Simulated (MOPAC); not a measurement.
# C5H10O (SMILES OC1CCCC1): AM1

What is the vertical ionisation energy of C5H10O at AM1? 

The calculation is run with MOPAC 23.2.5.

5 further runs of the same task are left out: 1 that didn't finish, 4 set aside as unsound or not needed.

## Step 1: The molecule

C5H10O: 16 atoms, total charge 0, spin state singlet. SMILES: `OC1CCCC1`. The shape was relaxed beforehand at AM1. This is one conformer, not always the lowest.

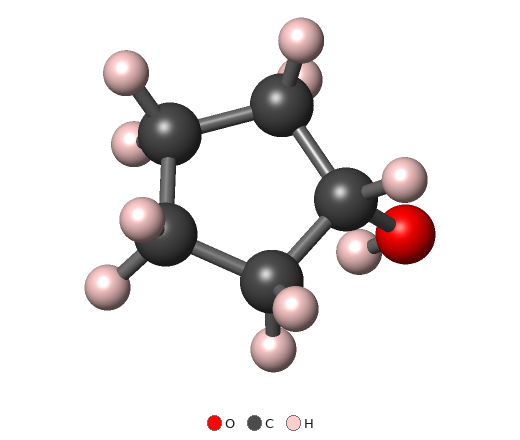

The structure, seen from a chosen angle (oxygen red, carbon dark grey, hydrogen pink).

## Step 2: Vibrational wavenumbers at AM1

Input file c5h10o.mop:

```
AM1 FORCE THERMO THREADS=1 AUX(PRECISION=6)
C5H10O

O 0.551549 1 2.008624 1 0.937529 1
C 0.328430 1 0.610748 1 0.953310 1
C 1.257390 1 -0.131153 1 -0.016547 1
C 0.390650 1 -1.013374 1 -0.900537 1
C -1.054525 1 -0.574737 1 -0.707957 1
C -1.112179 1 0.252283 1 0.566268 1
H 0.374904 1 2.320917 1 0.042130 1
H 0.542862 1 0.323610 1 2.019651 1
H 1.833404 1 0.606264 1 -0.631210 1
H 2.000302 1 -0.743291 1 0.551133 1
H 0.693842 1 -0.925755 1 -1.973153 1
H 0.509140 1 -2.087832 1 -0.609057 1
H -1.392236 1 0.037331 1 -1.582488 1
H -1.733824 1 -1.460199 1 -0.641539 1
H -1.588412 1 -0.332843 1 1.391819 1
H -1.718653 1 1.180645 1 0.420053 1
```

On the command line:

```bash
$ mopac c5h10o.mop
```

c5h10o.out:

```text
MOPAC v23.2.5
AM1 CALCULATION RESULTS
[...]
           Empirical Formula: C5 H10 O  =    16 atoms
      MOLECULAR POINT GROUP   :   C1
[...]
 DIPOLE           X         Y         Z       TOTAL
 POINT-CHG.     1.044     0.287    -0.528     1.205
 HYBRID         0.106     0.316    -0.555     0.648
 SUM            1.150     0.603    -1.084     1.692
          GRADIENT NORM =   0.12719
[...]
          ZERO POINT ENERGY      92.469 KCAL/MOL
[...]
 FREQUENCY            35.23         C  3 -- C  4         +14.4% (999.0%)      0.0%
[...]
 FREQUENCY            89.16         C  4 -- C  5         +19.4% (703.9%)      0.0%
[...]
 FREQUENCY          3110.81         C  5 -- H 14         +18.3% ( 42.3%)     98.1%
[...]
 FREQUENCY          3114.23         C  3 -- H 10         +32.6% ( 56.4%)     97.9%
[...]
 FREQUENCY          3115.31         C  5 -- H 14         +17.5% ( 41.3%)     97.3%
[...]
 FREQUENCY          3494.88         O  1 -- H  7         +99.5% ( 99.9%)     99.9%
[...]
   TEMP. (K)   PARTITION FUNCTION   H.O.F.    ENTHALPY  HEAT CAPACITY ENTROPY
                                   KCAL/MOL   CAL/MOLE    CAL/K/MOL  CAL/K/MOL
 298.00  VIB.     0.3390D+02                  2030.8746    15.4052    13.8168
         ROT.     0.1297D+06                   888.2803     2.9808    26.3759
         INT.     0.4397D+07                  2919.1549    18.3860    40.1928
         TRA.     0.7728D+27                  1480.4672     4.9680    39.2708
         TOT.                      -74.835    4399.6221    23.3540    79.4636
 200.00  VIB.     0.1134D+02                   878.3223     8.5264     9.2178
         ROT.     0.7130D+05                   596.1613     2.9808    25.1872
[...]
           FORCE CONSTANT IN CARTESIAN COORDINATES (Millidynes/A)
    ATOM   CHEMICAL       X               Y               Z
   NUMBER   SYMBOL  FORCE CONSTANT  FORCE CONSTANT  FORCE CONSTANT
      1       O        8.985994        2.545875        6.198424
      2       C       10.057583        8.298032        9.114594
      3       C        8.635118        8.539650        8.888156
      4       C        8.676030        9.041340        8.361542
      5       C        8.565099        8.313251        9.198002
      6       C        8.643603        9.254122        8.177279
      7       H        1.781898        1.537882        4.727865
      8       H        1.297219        1.811459        3.933275
      9       H        3.204139        2.817756        0.782854
     10       H        1.636150        0.921490        4.256502
[...]
 * JOB ENDED NORMALLY *
[...]
```

It took 0.41 s on 1 thread of Arm Neoverse N1, shared host.

## Step 3: The doublet cation: the energy at AM1

Input file job.mop:

```
AM1 DISP UHF CHARGE=1 1SCF THREADS=1 AUX(PRECISION=6)
C5H10O, AM1

O      0.551549 1     2.008624 1     0.937529 1
C      0.328430 1     0.610748 1     0.953310 1
C      1.257390 1    -0.131153 1    -0.016547 1
C      0.390650 1    -1.013374 1    -0.900537 1
C     -1.054525 1    -0.574737 1    -0.707957 1
C     -1.112179 1     0.252283 1     0.566268 1
H      0.374904 1     2.320917 1     0.042130 1
H      0.542862 1     0.323610 1     2.019651 1
H      1.833404 1     0.606264 1    -0.631210 1
H      2.000302 1    -0.743291 1     0.551133 1
H      0.693842 1    -0.925755 1    -1.973153 1
H      0.509140 1    -2.087832 1    -0.609057 1
H     -1.392236 1     0.037331 1    -1.582488 1
H     -1.733824 1    -1.460199 1    -0.641539 1
H     -1.588412 1    -0.332843 1     1.391819 1
H     -1.718653 1     1.180645 1     0.420053 1
```

On the command line:

```bash
$ mopac job.mop
```

job.out, cut to the lines that bear on the results:

```text
MOPAC v23.2.5
AM1 CALCULATION RESULTS
[...]
           Empirical Formula: C5 H10 O  =    16 atoms
      MOLECULAR POINT GROUP   :   C1
[...]
     SCF FIELD WAS ACHIEVED
[...]
                              SUM =        163.32306 KCAL/MOL = FINAL HEAT OF FORMATION
          TOTAL ENERGY            =      -1089.28915 EV
          ELECTRONIC ENERGY       =      -4474.11035 EV
          CORE-CORE REPULSION     =       3384.82120 EV
          COSMO AREA              =        129.24 SQUARE ANGSTROMS
          COSMO VOLUME            =        120.73 CUBIC ANGSTROMS
          IONIZATION POTENTIAL    =         15.758383 EV
          ALPHA SOMO LUMO (EV)    =        -15.773 -4.301
          BETA  SOMO LUMO (EV)    =        -15.758 -9.625
          NO. OF ALPHA ELECTRONS  =         18
          NO. OF BETA  ELECTRONS  =         17
          MOLECULAR WEIGHT        =         86.1334         POINT GROUP:  C1
[...]
                             CARTESIAN COORDINATES
   1    O        0.551549000     2.008624000     0.937529000
[...]
              NET ATOMIC CHARGES AND DIPOLE CONTRIBUTIONS
  ATOM NO.   TYPE          CHARGE      No. of ELECS.   s-Pop       p-Pop
    1          O           0.103896        5.8961     1.87156     4.02454
    2          C          -0.056200        4.0562     1.27642     2.77978
    3          C          -0.142550        4.1425     1.24440     2.89815
    4          C          -0.178899        4.1789     1.22577     2.95313
    5          C          -0.181170        4.1812     1.22614     2.95503
    6          C          -0.146478        4.1465     1.24455     2.90193
    7          H           0.286817        0.7132     0.71318
    8          H           0.194987        0.8050     0.80501
    9          H           0.123210        0.8768     0.87679
   10          H           0.165710        0.8343     0.83429
   11          H           0.135290        0.8647     0.86471
   12          H           0.132868        0.8671     0.86713
[...]
 DIPOLE           X         Y         Z       TOTAL
 POINT-CHG.     0.465     1.739     0.898     2.012
 HYBRID         0.002     0.450    -0.251     0.515
 SUM            0.467     2.190     0.648     2.330
[...]
                    (S**2)  =    0.757146
[...]
 * JOB ENDED NORMALLY *
[...]
```

Wall time 0.06 s (1 thread of Arm Neoverse N1, shared host).

## Step 4: What came out

At AM1:

| quantity | value |
| --- | --- |
| run 2, AM1: heat of formation | -74.8 kcal/mol |
| run 2, AM1: lowest harmonic wavenumber | 35 cm⁻¹ |
| run 2, AM1: highest harmonic wavenumber | 3495 cm⁻¹ |
| run 2, AM1: zero-point energy | 386.9 kJ/mol |
| doublet cation: total energy | -40.03064 Eh |
| doublet cation: HOMO energy (over α and β) | -15.76 eV |
| doublet cation: LUMO energy (over α and β) | -9.62 eV |
| doublet cation: heat of formation | 163.3 kcal/mol |
| doublet cation: ⟨S²⟩ | 0.757 |
| vertical ionisation energy (to the doublet cation) | 10.328 eV |

In words: Removing an electron at fixed nuclei costs 10.33 eV (238 kcal/mol). All 42 modes (run 2, AM1) are real, so the shape is a minimum at this level.
